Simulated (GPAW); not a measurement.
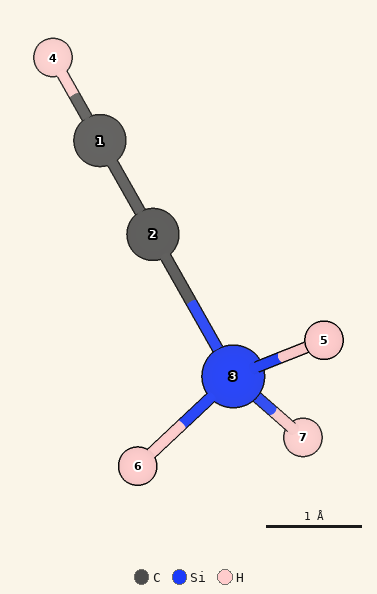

Figure 1. The input geometry (ball-and-stick view, seen at an oblique angle; atoms are numbered from 1 in the order of the input). Bond lengths as drawn: C–C 1.21 Å, C–H 1.07 Å, C–Si 1.82 Å and H–Si 1.48 Å.

# Convergence calculation of C2H4Si

The run: convergence calculation of C2H4Si, SMILES C#C[SiH3]. Method and program: BLYP/real-space grid, scalar-relativistic datasets (GPAW 26.7.0).

The geometry comes from this level: PBE0-D4/def2-TZVP.

**Input (c2h4si.py)**
```python
import numpy as np
from ase import Atoms
from ase.units import Debye
from gpaw import GPAW, setup_paths
from gpaw.atom.configurations import parameters
from gpaw.atom.generator import Generator

mol = Atoms(['C', 'C', 'Si', 'H', 'H', 'H', 'H'],
    positions=[[ -0.580700,  -1.871400,   0.172200],
               [ -0.218500,  -0.726500,   0.062400],
               [  0.329800,   1.004300,  -0.103800],
               [ -0.901000,  -2.883500,   0.269300],
               [ -0.094500,   1.528300,  -1.425000],
               [ -0.281700,   1.818100,   0.974900],
               [  1.807900,   1.062900,   0.004400]])

for symbol in ['C', 'H', 'Si']:
    Generator(symbol, xcname='BLYP', scalarrel=True, nofiles=True, txt=None).run(**parameters[symbol])
setup_paths.insert(0, '.')

energies, dipoles, levels = [], [], []
for vacuum in [2.0, 2.5, 3.0, 3.5, 4.0, 5.0]:
    mol.center(vacuum=vacuum)
    gpaw_calc = GPAW(mode='fd',
                     h=0.22,
                     xc='BLYP',
                     occupations={'name': 'fermi-dirac', 'width': 0.01},
                     eigensolver='rmm-diis',
                     maxiter=100,
                     txt=None)
    mol.calc = gpaw_calc
    energies.append(mol.get_potential_energy())
    dipoles.append(np.linalg.norm(mol.get_dipole_moment()) / Debye)
    levels.append(gpaw_calc.get_homo_lumo())
    print(f'vacuum = {vacuum}: E = {energies[-1]:.4f} eV, dipole = {dipoles[-1]:.3f} D, HOMO = {levels[-1][0]:.3f} eV, {gpaw_calc.get_number_of_iterations()} iterations')
    settled = len(levels) > 1 and abs(levels[-1][0] - levels[-2][0]) < 0.02
    if settled:
        print(f'HOMO settled to 0.02 eV at vacuum = {vacuum}')
        break
else:
    print('Not settled within the values tried')
```

Hardware: 1 thread of Arm Neoverse V1, 24 GiB of memory available, shared host.

Launched with:
```bash
python3 -u c2h4si.py | tee c2h4si.out
```

**Output**
```
vacuum = 2.0: E = -33.2549 eV, dipole = 0.404 D, HOMO = -6.665 eV, 26 iterations
vacuum = 2.5: E = -33.6140 eV, dipole = 0.381 D, HOMO = -6.891 eV, 25 iterations
vacuum = 3.0: E = -33.7141 eV, dipole = 0.391 D, HOMO = -6.956 eV, 30 iterations
vacuum = 3.5: E = -33.7160 eV, dipole = 0.393 D, HOMO = -6.971 eV, 27 iterations
HOMO settled to 0.02 eV at vacuum = 3.5
```

**Results in brief**

| quantity | value |
| --- | --- |
| outcome | converged |
| wall time | 36 s |
| peak memory | 0.51 GiB |

**Remarks**

Further notes kept with the run: datasets made with stock radii, not tested. On so coarse a grid the energy depends on the position of the molecule, which gives spurious forces.
